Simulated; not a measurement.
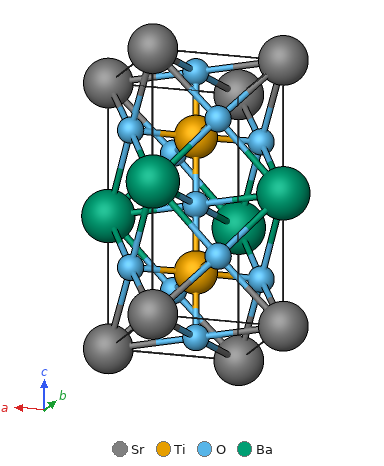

Ball-and-stick representation of a periodic structure, projected from a general direction. The edges of the conventional unit cell are marked.

BaSrTi₂O₆, space group P4/mmm (No. 123), a = 3.95 Å, b = 3.95 Å, c = 7.90 Å, α = 90.00°, β = 90.00°, γ = 90.00°.

Electronic-structure method: difference of finished runs, DFT, HSE06, plane waves, PAW. Parameters: E_cut = 420 eV.

Q: What is the band gap, if any?

A: An insulator at this level, with a gap of 3.26 eV.

The structure comes from a structure type filled with these elements by a generator (whether the compound takes this form wasn't checked). Earlier steps of the study may have refined or changed the cell and positions. It was run through an electronic-structure code as a DFT input.
